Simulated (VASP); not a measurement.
# Rh(100), layer by layer

A slab of 7 layers with Rh(100) faces, relaxed. Calculated in VASP with the PBE functional (a plane-wave cutoff of 320 eV and 11 × 11 × 1 k-points). The curves give the density of states an atom of a layer. Energies come in steps of 0.2 eV.

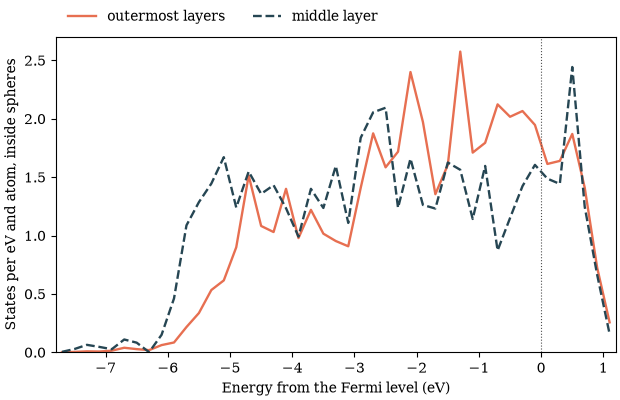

The filled d states are spread less widely at the surface: their standard deviation is 1.5 eV there and 1.7 eV in the middle. The centre of the filled d band lies 0.6 eV higher in the outermost layers. The run leaves out spin–orbit coupling, which splits some of these bands by up to a few tenths of an eV.

The run (VASP, SCF, PBE, Rh, 7 atoms, k-mesh 11×11×1, cutoff 320 eV) took 26 s on 4 MPI ranks of Intel Xeon Platinum 8259CL at 2.50GHz (Skylake/Cascade Lake), shared host.
